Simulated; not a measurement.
# Thickness series of a HfB2/SiC/TaN junction, part 6 of 8

Wanted: T(E), the conductance and its decay constant for HfB2/SiC/TaN. The lower electrode is HfB2 AlB2(0001), the upper one TaN rock salt(111); the barrier is SiC zinc blende(111) (whole bilayers). In the first transport cell, after relaxation, the nearest pair of electrode and barrier is B–Si at 2.95 Å, along the normal, too long for a bond, at the lower face and N–Si at 1.79 Å, along the normal, at the upper one. A gap without bonds adds to the barrier. All share a net of side 3.097 Å, which strains the lower electrode by -1.7 %, the upper one by -0.9 % and the barrier by +0.0 %, against typed lattice constants near PBE's. The first steps treat the bulk electrodes alone.

PBE DFT, plane waves, PAW files (the session's first sound run).

So far, transmission at the Fermi level (a spin, zone mean): step 5 (transmission over a wide range of energy) 0.0193; step 6 (conductance on a fine mesh, atomic planes in the barrier 4, gap between the …) 0.0636; step 7 (conductance on a fine mesh, 44 atoms) 0.0169. Also channels of the lower lead: step 5 0.340; step 7 0.314.

## (8) Conductance on a fine mesh, atomic planes in the barrier 8, gap between the electrodes 12.36 Å

Level of this step: PBE DFT, plane waves, PAW files; ballistic transmission by layer matching between semi-infinite leads.

System of this step: HfB2/SiC/TaN. The cell holds 46 atoms: 16 B, 7 Hf, 4 C, 4 Si, 8 N and 7 Ta. Its edges and angles: a = 3.097 Å, b = 3.097 Å, c = 68.827 Å, α = 90.0°, β = 90.0°, γ = 120.0°. Regions: left electrode, 23 atoms (16 B and 7 Hf); barrier, 8 atoms (4 C and 4 Si); right electrode, 15 atoms (8 N and 7 Ta). Vacuum lies along c.

Barrier layers are added or taken out in the middle, and the relaxed faces stay.

The input, input.yaml:

```yaml
crystal:
  lattice:
    - [3.097, 0.0, 0.0]
    - [-1.5485, 2.6820806755, 0.0]
    - [0.0, 0.0, 68.8272036356]
  atoms:
    - { symbol: B, position: [0.33333333, 0.66666667, 0.1017039721] }
    - { symbol: B, position: [0.66666667, 0.33333333, 0.1017039721] }
    - { symbol: Hf, position: [0.0, 0.0, 0.1272504242] }
    - { symbol: B, position: [0.33333333, 0.66666667, 0.1527968763] }
    - { symbol: B, position: [0.66666667, 0.33333333, 0.1527968763] }
    - { symbol: Hf, position: [0.0, 0.0, 0.1783433283] }
    - { symbol: B, position: [0.33333333, 0.66666667, 0.2038897804] }
    - { symbol: B, position: [0.66666667, 0.33333333, 0.2038897804] }
    - { symbol: Hf, position: [0.0, 0.0, 0.2294362325] }
    - { symbol: B, position: [0.33333333, 0.66666667, 0.2549826845] }
    - { symbol: B, position: [0.66666667, 0.33333333, 0.2549826845] }
    - { symbol: Hf, position: [0.0, 0.0, 0.2805291366] }
    - { symbol: B, position: [0.33333333, 0.66666667, 0.3060755887] }
    - { symbol: B, position: [0.66666667, 0.33333333, 0.3060755887] }
    - { symbol: Hf, position: [0.0, 0.0, 0.3316220407] }
    - { symbol: B, position: [0.33333333, 0.66666667, 0.3571684928] }
    - { symbol: B, position: [0.66666667, 0.33333333, 0.3571684928] }
    - { symbol: Hf, position: [0.0, 0.0, 0.3827149449] }
    - { symbol: B, position: [0.33333333, 0.66666667, 0.4082613969] }
    - { symbol: B, position: [0.66666667, 0.33333333, 0.4082613969] }
    - { symbol: Hf, position: [0.0, 0.0, 0.433807849] }
    - { symbol: B, position: [0.33333333, 0.66666667, 0.4580818374] }
    - { symbol: B, position: [0.66666667, 0.33333333, 0.4582111563] }
    - { symbol: C, position: [0.0, 0.0, 0.4954177324] }
    - { symbol: Si, position: [0.33333333, 0.66666667, 0.5009480477] }
    - { symbol: C, position: [0.33333333, 0.66666667, 0.5298784931] }
    - { symbol: Si, position: [0.66666667, 0.33333333, 0.5383630449] }
    - { symbol: C, position: [0.66666667, 0.33333333, 0.5665732395] }
    - { symbol: Si, position: [0.0, 0.0, 0.5750577914] }
    - { symbol: C, position: [0.0, 0.0, 0.6032679859] }
    - { symbol: Si, position: [0.33333333, 0.66666667, 0.6117333189] }
    - { symbol: "N", position: [0.33333333, 0.66666667, 0.6377270237] }
    - { symbol: Ta, position: [0.66666667, 0.33333333, 0.6548492238] }
    - { symbol: "N", position: [0.0, 0.0, 0.6735759011] }
    - { symbol: Ta, position: [0.33333333, 0.66666667, 0.6923025783] }
    - { symbol: "N", position: [0.66666667, 0.33333333, 0.7110292555] }
    - { symbol: Ta, position: [0.0, 0.0, 0.7297559328] }
    - { symbol: "N", position: [0.33333333, 0.66666667, 0.74848261] }
    - { symbol: Ta, position: [0.66666667, 0.33333333, 0.7672092872] }
    - { symbol: "N", position: [0.0, 0.0, 0.7859359645] }
    - { symbol: Ta, position: [0.33333333, 0.66666667, 0.8046626417] }
    - { symbol: "N", position: [0.66666667, 0.33333333, 0.8233893189] }
    - { symbol: Ta, position: [0.0, 0.0, 0.8421159962] }
    - { symbol: "N", position: [0.33333333, 0.66666667, 0.8608426734] }
    - { symbol: Ta, position: [0.66666667, 0.33333333, 0.8795693506] }
    - { symbol: "N", position: [0.0, 0.0, 0.8982960279] }
kpoints:
  mp_grid: { grid: [12, 12, 1] }
scf:
  occupations: { method: fermi_dirac, width: 0.1 }
  max_iter: 150
hamiltonian:
  xc: pbe
output:
  transmission:
    kmesh: [30, 30]
    e_range: [-0.26, 0.27]
    de: 0.0375
    leads: [[9, 12], [38, 40]]
```

The run is started by

```sh
$ dft run input.yaml --threads 4 --pin off --max-ram 10240MiB --backend cpu --events-out ev --progress --plain --runs-dir out
```

Numbers of over 12 decimals in the logs are rounded to 6 here.

Output:

```text
[...]
Crystal: 46 atoms, lattice volume = 571.707 Å³
Basis set: ecut = 420 eV, 11103 PW (Γ)
Bands: 243, of which v1, the nominal top of the filled ones, is band 197 counted from 1 (196 counted from 0)
Symmetry: 6 space group operations
[...]
k-points: 19 of 144 (time reversal used)
[...]
channels       : 3.144444e-1 a spin
[...]
slowest decay  : 0.0124 /Å at (0.4000, 0.1333)
[...]
filled         : 27.2 meV under the level at which it is neutral
    channels       : 1.786667e0 a spin
[...]
slowest decay  : 0.0308 /Å at (0.3333, 0.3333)
  junction   : crystal 0 to crystal 1, 20.89 to 52.67 Å
    transmission   : 4.249518e-3 a spin
[...]
resistance     : 2.4441e-1 Ω µm² beyond half of each lead's own
[key lines of the parts left out:]
SCF converged after 12 iterations
Free energy (F): -188718.740277 eV
Fermi energy:    13.423688 eV
```

Wall time 3.5 min (4 threads of Arm Neoverse V2, shared host); peak memory 4 GiB; 13 min of CPU time.

One spin. Table of transmission, zone mean by energy, zero at the Fermi level:

| energy (eV) | transmission, zone mean |
| --- | --- |
| -0.260 | 0.00446 |
| -0.223 | 0.00428 |
| -0.185 | 0.00412 |
| -0.147 | 0.00408 |
| -0.110 | 0.00445 |
| -0.072 | 0.00423 |
| -0.035 | 0.00417 |
| 0.003 | 0.00425 |
| 0.040 | 0.00481 |
| 0.077 | 0.00456 |
| 0.115 | 0.00612 |
| 0.152 | 0.00386 |
| 0.190 | 0.00310 |
| 0.228 | 0.00347 |
| 0.265 | 0.00300 |

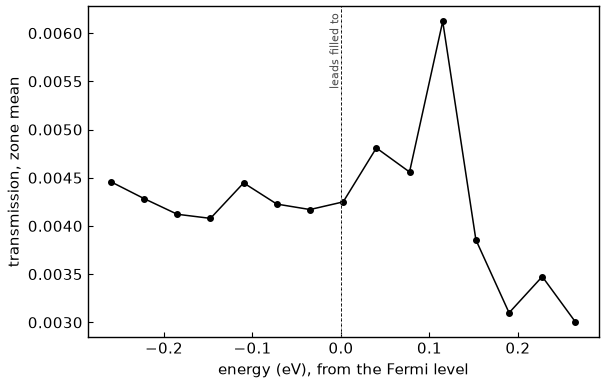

Transmission, zone mean, plotted against energy.

G = 4.1e12 S/m² (1/G = 0.246 Ω µm²), 0.25 times the step before of this kind. The largest error estimate is 118 %, from the leads' potential steps. In the worse lead the potential repeats within 64 meV, which the program flags as too much for a lead, so G carries that doubt.

## (9) Conductance, atomic planes in the barrier 10, gap between the electrodes 14.89 Å

System of this step: HfB2/SiC/TaN. The cell holds 48 atoms: 16 B, 7 Hf, 5 C, 5 Si, 8 N and 7 Ta. Cell: a = 3.097 Å, b = 3.097 Å, c = 71.353 Å, α = 90.0°, β = 90.0°, γ = 120.0°. Regions: left electrode, 23 atoms (16 B and 7 Hf); barrier, 10 atoms (5 C and 5 Si); right electrode, 15 atoms (8 N and 7 Ta). Vacuum lies along c.

Barrier layers are added or taken out in the middle, and the relaxed faces stay.

The input, input.yaml:

```yaml
crystal:
  lattice:
    - [3.097, 0.0, 0.0]
    - [-1.5485, 2.6820806755, 0.0]
    - [0.0, 0.0, 71.3528004205]
  atoms:
    - { symbol: B, position: [0.33333333, 0.66666667, 0.0981040682] }
    - { symbol: B, position: [0.66666667, 0.33333333, 0.0981040682] }
    - { symbol: Hf, position: [0.0, 0.0, 0.1227462806] }
    - { symbol: B, position: [0.33333333, 0.66666667, 0.1473884929] }
    - { symbol: B, position: [0.66666667, 0.33333333, 0.1473884929] }
    - { symbol: Hf, position: [0.0, 0.0, 0.1720307052] }
    - { symbol: B, position: [0.33333333, 0.66666667, 0.1966729176] }
    - { symbol: B, position: [0.66666667, 0.33333333, 0.1966729176] }
    - { symbol: Hf, position: [0.0, 0.0, 0.2213151299] }
    - { symbol: B, position: [0.33333333, 0.66666667, 0.2459573422] }
    - { symbol: B, position: [0.66666667, 0.33333333, 0.2459573422] }
    - { symbol: Hf, position: [0.0, 0.0, 0.2705995546] }
    - { symbol: B, position: [0.33333333, 0.66666667, 0.2952417669] }
    - { symbol: B, position: [0.66666667, 0.33333333, 0.2952417669] }
    - { symbol: Hf, position: [0.0, 0.0, 0.3198839792] }
    - { symbol: B, position: [0.33333333, 0.66666667, 0.3445261916] }
    - { symbol: B, position: [0.66666667, 0.33333333, 0.3445261916] }
    - { symbol: Hf, position: [0.0, 0.0, 0.3691684039] }
    - { symbol: B, position: [0.33333333, 0.66666667, 0.3938106162] }
    - { symbol: B, position: [0.66666667, 0.33333333, 0.3938106162] }
    - { symbol: Hf, position: [0.0, 0.0, 0.4184528286] }
    - { symbol: B, position: [0.33333333, 0.66666667, 0.4418676172] }
    - { symbol: B, position: [0.66666667, 0.33333333, 0.4419923587] }
    - { symbol: C, position: [0.0, 0.0, 0.4778819745] }
    - { symbol: Si, position: [0.33333333, 0.66666667, 0.4832165393] }
    - { symbol: C, position: [0.33333333, 0.66666667, 0.5111229655] }
    - { symbol: Si, position: [0.66666667, 0.33333333, 0.519307199] }
    - { symbol: C, position: [0.66666667, 0.33333333, 0.5465188682] }
    - { symbol: Si, position: [0.0, 0.0, 0.5547031017] }
    - { symbol: C, position: [0.0, 0.0, 0.581914771] }
    - { symbol: Si, position: [0.33333333, 0.66666667, 0.5900990045] }
    - { symbol: C, position: [0.33333333, 0.66666667, 0.6173106737] }
    - { symbol: Si, position: [0.66666667, 0.33333333, 0.6254763686] }
    - { symbol: "N", position: [0.66666667, 0.33333333, 0.6505500027] }
    - { symbol: Ta, position: [0.0, 0.0, 0.6670661471] }
    - { symbol: "N", position: [0.33333333, 0.66666667, 0.6851299767] }
    - { symbol: Ta, position: [0.66666667, 0.33333333, 0.7031938063] }
    - { symbol: "N", position: [0.0, 0.0, 0.7212576359] }
    - { symbol: Ta, position: [0.33333333, 0.66666667, 0.7393214655] }
    - { symbol: "N", position: [0.66666667, 0.33333333, 0.7573852951] }
    - { symbol: Ta, position: [0.0, 0.0, 0.7754491247] }
    - { symbol: "N", position: [0.33333333, 0.66666667, 0.7935129543] }
    - { symbol: Ta, position: [0.66666667, 0.33333333, 0.8115767838] }
    - { symbol: "N", position: [0.0, 0.0, 0.8296406134] }
    - { symbol: Ta, position: [0.33333333, 0.66666667, 0.847704443] }
    - { symbol: "N", position: [0.66666667, 0.33333333, 0.8657682726] }
    - { symbol: Ta, position: [0.0, 0.0, 0.8838321022] }
    - { symbol: "N", position: [0.33333333, 0.66666667, 0.9018959318] }
kpoints:
  mp_grid: { grid: [12, 12, 1] }
scf:
  occupations: { method: fermi_dirac, width: 0.1 }
  max_iter: 150
hamiltonian:
  xc: pbe
output:
  transmission:
    kmesh: [30, 30]
    e_range: [-0.26, 0.27]
    de: 0.0375
    leads: [[9, 12], [40, 42]]
```

Output:

```text
[...]
Crystal: 48 atoms, lattice volume = 592.685 Å³
Basis set: ecut = 420 eV, 11507 PW (Γ)
Bands: 249, of which v1, the nominal top of the filled ones, is band 201 counted from 1 (200 counted from 0)
Symmetry: 6 space group operations
[...]
k-points: 19 of 144 (time reversal used)
[...]
channels       : 3.144444e-1 a spin
[...]
slowest decay  : 0.0121 /Å at (0.4000, 0.1333)
[...]
filled         : 27.1 meV under the level at which it is neutral
    channels       : 1.786667e0 a spin
[...]
slowest decay  : 0.0308 /Å at (0.3333, 0.3333)
  junction   : crystal 0 to crystal 1, 20.89 to 55.20 Å
    transmission   : 1.416455e-3 a spin
[...]
resistance     : 7.0636e-1 Ω µm² beyond half of each lead's own
[key lines of the parts left out:]
SCF converged after 12 iterations
Free energy (F): -189605.879253 eV
Fermi energy:    13.317494 eV
```

The job ended after 3.7 min (4 threads; peak memory 4.2 GiB).

One spin. Transmission, zone mean against energy, zero at the Fermi level:

| energy (eV) | transmission, zone mean |
| --- | --- |
| -0.260 | 0.00154 |
| -0.223 | 0.00145 |
| -0.185 | 0.00138 |
| -0.147 | 0.00137 |
| -0.110 | 0.00144 |
| -0.072 | 0.00137 |
| -0.035 | 0.00155 |
| 0.003 | 0.00142 |
| 0.040 | 0.00211 |
| 0.077 | 0.00129 |
| 0.115 | 0.00171 |
| 0.152 | 0.00112 |
| 0.190 | 8.1e-4 |
| 0.228 | 8.4e-4 |
| 0.265 | 7.2e-4 |

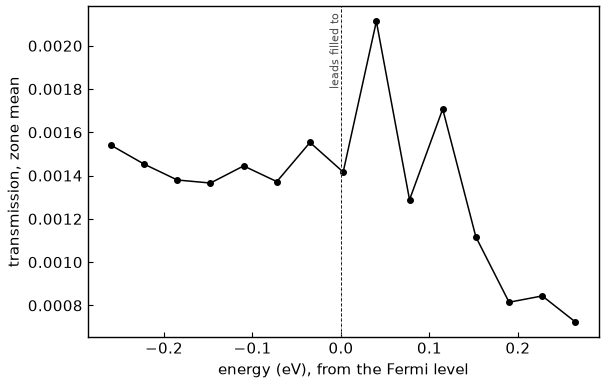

Transmission, zone mean, plotted against energy.

G = 1.4e12 S/m² (1/G = 0.708 Ω µm²), 0.35 times the step before of this kind. The largest error estimate is 88 %, from the leads' potential steps. In the worse lead the potential repeats within 64 meV, which the program flags as too much for a lead, so G carries that doubt.

## (10) Conductance on a fine mesh, atomic planes in the barrier 12, gap between the electrodes 17.41 Å

System of this step: HfB2/SiC/TaN. The cell holds 50 atoms: 16 B, 7 Hf, 6 C, 6 Si, 8 N and 7 Ta. Cell: a = 3.097 Å, b = 3.097 Å, c = 73.878 Å, α = 90.0°, β = 90.0°, γ = 120.0°. Regions: left electrode, 23 atoms (16 B and 7 Hf); barrier, 12 atoms (6 C and 6 Si); right electrode, 15 atoms (8 N and 7 Ta). Vacuum lies along c.

Barrier layers are added or taken out in the middle, and the relaxed faces stay.

The input, input.yaml:

```yaml
crystal:
  lattice:
    - [3.097, 0.0, 0.0]
    - [-1.5485, 2.6820806755, 0.0]
    - [0.0, 0.0, 73.8783972054]
  atoms:
    - { symbol: B, position: [0.33333333, 0.66666667, 0.094750296] }
    - { symbol: B, position: [0.66666667, 0.33333333, 0.094750296] }
    - { symbol: Hf, position: [0.0, 0.0, 0.118550093] }
    - { symbol: B, position: [0.33333333, 0.66666667, 0.14234989] }
    - { symbol: B, position: [0.66666667, 0.33333333, 0.14234989] }
    - { symbol: Hf, position: [0.0, 0.0, 0.1661496871] }
    - { symbol: B, position: [0.33333333, 0.66666667, 0.1899494841] }
    - { symbol: B, position: [0.66666667, 0.33333333, 0.1899494841] }
    - { symbol: Hf, position: [0.0, 0.0, 0.2137492811] }
    - { symbol: B, position: [0.33333333, 0.66666667, 0.2375490782] }
    - { symbol: B, position: [0.66666667, 0.33333333, 0.2375490782] }
    - { symbol: Hf, position: [0.0, 0.0, 0.2613488752] }
    - { symbol: B, position: [0.33333333, 0.66666667, 0.2851486722] }
    - { symbol: B, position: [0.66666667, 0.33333333, 0.2851486722] }
    - { symbol: Hf, position: [0.0, 0.0, 0.3089484692] }
    - { symbol: B, position: [0.33333333, 0.66666667, 0.3327482663] }
    - { symbol: B, position: [0.66666667, 0.33333333, 0.3327482663] }
    - { symbol: Hf, position: [0.0, 0.0, 0.3565480633] }
    - { symbol: B, position: [0.33333333, 0.66666667, 0.3803478603] }
    - { symbol: B, position: [0.66666667, 0.33333333, 0.3803478603] }
    - { symbol: Hf, position: [0.0, 0.0, 0.4041476574] }
    - { symbol: B, position: [0.33333333, 0.66666667, 0.4267619913] }
    - { symbol: B, position: [0.66666667, 0.33333333, 0.4268824684] }
    - { symbol: C, position: [0.0, 0.0, 0.4615451667] }
    - { symbol: Si, position: [0.33333333, 0.66666667, 0.4666973648] }
    - { symbol: C, position: [0.33333333, 0.66666667, 0.4936497857] }
    - { symbol: Si, position: [0.66666667, 0.33333333, 0.5015542341] }
    - { symbol: C, position: [0.66666667, 0.33333333, 0.5278356489] }
    - { symbol: Si, position: [0.0, 0.0, 0.5357400973] }
    - { symbol: C, position: [0.0, 0.0, 0.5620215122] }
    - { symbol: Si, position: [0.33333333, 0.66666667, 0.5699259606] }
    - { symbol: C, position: [0.33333333, 0.66666667, 0.5962073754] }
    - { symbol: Si, position: [0.66666667, 0.33333333, 0.6041118239] }
    - { symbol: C, position: [0.66666667, 0.33333333, 0.6303932387] }
    - { symbol: Si, position: [0.0, 0.0, 0.6382797822] }
    - { symbol: "N", position: [0.0, 0.0, 0.6624962525] }
    - { symbol: Ta, position: [0.33333333, 0.66666667, 0.6784477783] }
    - { symbol: "N", position: [0.66666667, 0.33333333, 0.6958940803] }
    - { symbol: Ta, position: [0.0, 0.0, 0.7133403823] }
    - { symbol: "N", position: [0.33333333, 0.66666667, 0.7307866842] }
    - { symbol: Ta, position: [0.66666667, 0.33333333, 0.7482329862] }
    - { symbol: "N", position: [0.0, 0.0, 0.7656792882] }
    - { symbol: Ta, position: [0.33333333, 0.66666667, 0.7831255902] }
    - { symbol: "N", position: [0.66666667, 0.33333333, 0.8005718922] }
    - { symbol: Ta, position: [0.0, 0.0, 0.8180181941] }
    - { symbol: "N", position: [0.33333333, 0.66666667, 0.8354644961] }
    - { symbol: Ta, position: [0.66666667, 0.33333333, 0.8529107981] }
    - { symbol: "N", position: [0.0, 0.0, 0.8703571001] }
    - { symbol: Ta, position: [0.33333333, 0.66666667, 0.8878034021] }
    - { symbol: "N", position: [0.66666667, 0.33333333, 0.905249704] }
kpoints:
  mp_grid: { grid: [12, 12, 1] }
scf:
  occupations: { method: fermi_dirac, width: 0.1 }
  max_iter: 150
hamiltonian:
  xc: pbe
output:
  transmission:
    kmesh: [30, 30]
    e_range: [-0.26, 0.27]
    de: 0.0375
    leads: [[9, 12], [42, 44]]
```

Output:

```text
[...]
Crystal: 50 atoms, lattice volume = 613.664 Å³
Basis set: ecut = 420 eV, 11923 PW (Γ)
Bands: 255, of which v1, the nominal top of the filled ones, is band 205 counted from 1 (204 counted from 0)
Symmetry: 6 space group operations
[...]
k-points: 19 of 144 (time reversal used)
[...]
channels       : 3.144444e-1 a spin
[...]
slowest decay  : 0.0120 /Å at (0.4000, 0.1333)
[...]
filled         : 27.1 meV under the level at which it is neutral
    channels       : 1.786667e0 a spin
[...]
slowest decay  : 0.0308 /Å at (0.3333, 0.3333)
  junction   : crystal 0 to crystal 1, 20.89 to 57.72 Å
    transmission   : 3.385785e-4 a spin
[...]
resistance     : 2.9757e0 Ω µm² beyond half of each lead's own
[key lines of the parts left out:]
SCF converged after 13 iterations
Free energy (F): -190493.018431 eV
Fermi energy:    13.218655 eV
```

The job ended after 4.1 min (4 threads; peak memory 4.5 GiB).

G = 3.4e11 S/m² (1/G = 2.98 Ω µm²), 0.24 times the step before of this kind. The largest error estimate is 62 %, from the leads' potential steps. In the worse lead the potential repeats within 64 meV, which the program flags as too much for a lead, so G carries that doubt.

## (11) Side by side

Times are for 4 threads of Arm Neoverse V2, shared host. The series side by side:

| no. | gap between the electrodes (Å) | junction conductance (S/m²) | resistance-area product beyond the leads (Ω um²) | time | memory (GiB) |
| --- | --- | --- | --- | --- | --- |
| 1 | 7.31 | 6.12e13 | 0.01434 | 2.9 min | 3.6 |
| 2 | 9.83 | 1.64e13 | 0.05897 | 3.2 min | 3.8 |
| 3 | 12.36 | 4.06e12 | 0.2444 | 3.5 min | 4.0 |
| 4 | 14.89 | 1.41e12 | 0.7064 | 3.7 min | 4.2 |
| 5 | 17.41 | 3.36e11 | 2.976 | 4.1 min | 4.5 |

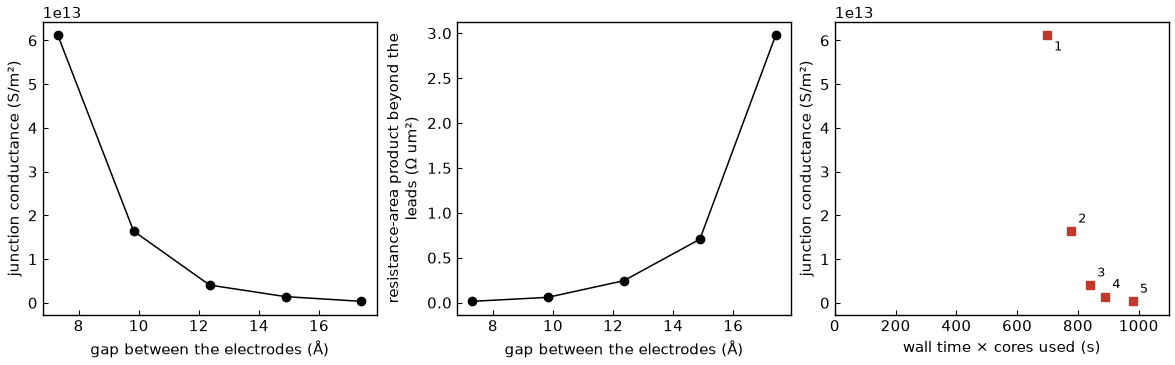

The series as plots; the last panel sets the first result against cost, with the runs numbered as in the table.

The runs together. The transmission, zone mean by energy, zero at the Fermi level:

| energy (eV) | 7.31 | 9.83 | 12.36 | 14.89 | 17.41 |
| --- | --- | --- | --- | --- | --- |
| -0.260 | 0.0406 | 0.0136 | 0.00446 | 0.00154 | 5.5e-4 |
| -0.223 | 0.0415 | 0.0134 | 0.00428 | 0.00145 | 5.1e-4 |
| -0.185 | 0.0461 | 0.0137 | 0.00412 | 0.00138 | 4.8e-4 |
| -0.147 | 0.0515 | 0.0152 | 0.00408 | 0.00137 | 4.9e-4 |
| -0.110 | 0.0515 | 0.0147 | 0.00445 | 0.00144 | 4.7e-4 |
| -0.072 | 0.0646 | 0.0146 | 0.00423 | 0.00137 | 4.3e-4 |
| -0.035 | 0.0654 | 0.0160 | 0.00417 | 0.00155 | 4.0e-4 |
| 0.003 | 0.0636 | 0.0169 | 0.00425 | 0.00142 | 3.4e-4 |
| 0.040 | 0.0681 | 0.0207 | 0.00481 | 0.00211 | 3.4e-4 |
| 0.077 | 0.0757 | 0.0201 | 0.00456 | 0.00129 | 3.1e-4 |
| 0.115 | 0.0866 | 0.0296 | 0.00612 | 0.00171 | 3.7e-4 |
| 0.152 | 0.0792 | 0.0178 | 0.00386 | 0.00112 | 2.5e-4 |
| 0.190 | 0.0642 | 0.0142 | 0.00310 | 8.1e-4 | 2.0e-4 |
| 0.228 | 0.0748 | 0.0157 | 0.00347 | 8.4e-4 | 2.0e-4 |
| 0.265 | 0.0659 | 0.0139 | 0.00300 | 7.2e-4 | 1.7e-4 |

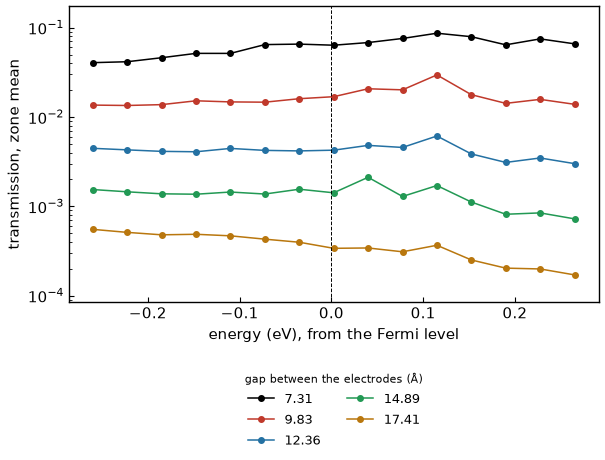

Transmission, zone mean, plotted against energy.

## (12) Fit against thickness

This step: Fit of the logarithm of the conductance against the barrier's thickness, from PBE DFT, plane waves, PAW files.

No new run: the logarithm is fitted against the thickness.

Numbers from this step:

* decay constant of the conductance: 0.51 Å⁻¹
* r.m.s. misfit of ln G: 0.08

From the end points alone, β = ln(6.12e+13 / 3.36e+11) / 10.10 Å = 5.20 / 10.10 Å = 0.52 Å⁻¹. One end point carries an error estimate of 74 %; a factor of 1.7 on it would move β by 0.06 Å⁻¹.

[end of part 6 of 8]

[Logs are printed without paths, hosts, clocks, repeated set-up lines and the standing remarks that a program may print on its own settings, such as how far it seeks lower states.]

[Hosts, paths, dates, database ids (printed as entryN), source tags and the programs' standing remarks are cut or masked in the printed files.]
